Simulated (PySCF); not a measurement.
# C$_{4}$H$_{5}$NO$_{3}$Si (SMILES N#C[C@]([SiH3])(C=O)OC=O): what the fields show

| atom | x (Å) | y (Å) | z (Å) |
| --- | --- | --- | --- |
| N | -0.5104 | -2.0237 | 2.2892 |
| C | -0.3084 | -1.4138 | 1.3430 |
| C | -0.0722 | -0.6291 | 0.1759 |
| Si | -0.4774 | 1.2889 | 0.6001 |
| C | -1.0146 | -0.8953 | -0.9395 |
| O | -0.7020 | -0.8748 | -2.0979 |
| O | 1.2782 | -0.8015 | -0.2720 |
| C | 1.8097 | 0.2391 | -0.8281 |
| O | 1.3305 | 1.3488 | -0.8327 |
| H | -1.0073 | 1.9965 | -0.5508 |
| H | -1.6330 | 1.0454 | 1.4923 |
| H | 0.5794 | 1.7661 | 1.4790 |
| H | -2.0532 | -1.0496 | -0.5976 |
| H | 2.7802 | 0.0024 | -1.2831 |

Geometry: GFN2-xTB.

Level of theory: PBE0/def2-SVPD, SCF density, gas phase (PySCF 2.14.0).

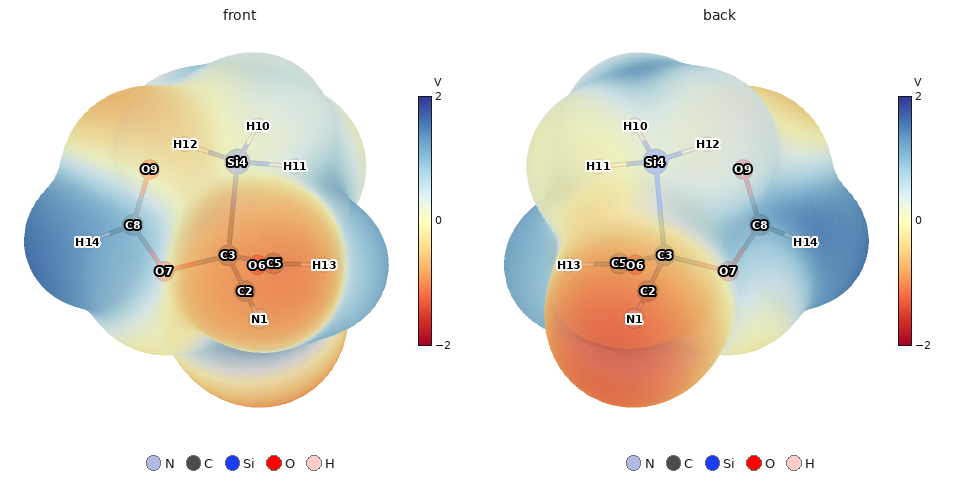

Figure 1. The electrostatic potential painted on the density surface at 0.001 e/bohr³, seen from the front and from behind; the colour scale runs from red (negative) to blue (positive).

### Describe the electrostatic potential map.

The most negative region (about −1.3 V) lies over N1, the most positive (about +1.6 V) over H14. N1 is a likely acceptor of a hydrogen bond.

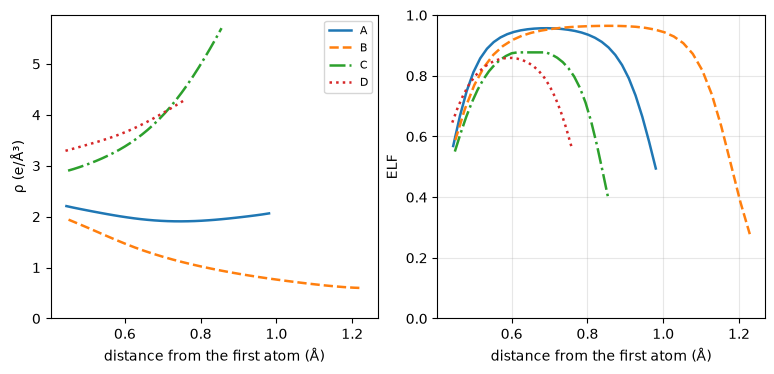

Figure 2. Total electron density and ELF along straight lines between neighbouring atoms. The curves leave out the atomic cores.

### Which curve belongs to which contact (C–C, C–N, C–O and C–Si)? The first atom named is at distance zero.

Curve A: C–C (1.43 Å): ρ at the midpoint is about 1.9 e/Å³; the ELF peaks at about 0.95 between the atoms, as expected for localised, covalent bonding. Curve B: C–Si (2.01 Å): ρ is about 0.76 e/Å³ halfway; the ELF peaks at about 0.95 between the atoms: a shared electron pair. Curve C: C–O (1.20 Å): the density is about 3.4 e/Å³ at the midpoint; the ELF peaks at about 0.90 between the atoms (a short, multiple covalent bond). Curve D: C–N (1.14 Å): the density is about 3.6 e/Å³ at the midpoint; the ELF peaks at about 0.85 between the atoms: a multiple bond.

Timing: the TDDFT PBE0/def2-SVPD run behind this (14 atoms in its input) took 1.7 min on one thread of Arm Neoverse N1, with a peak memory of 0.92 GiB. The host was shared with other jobs.
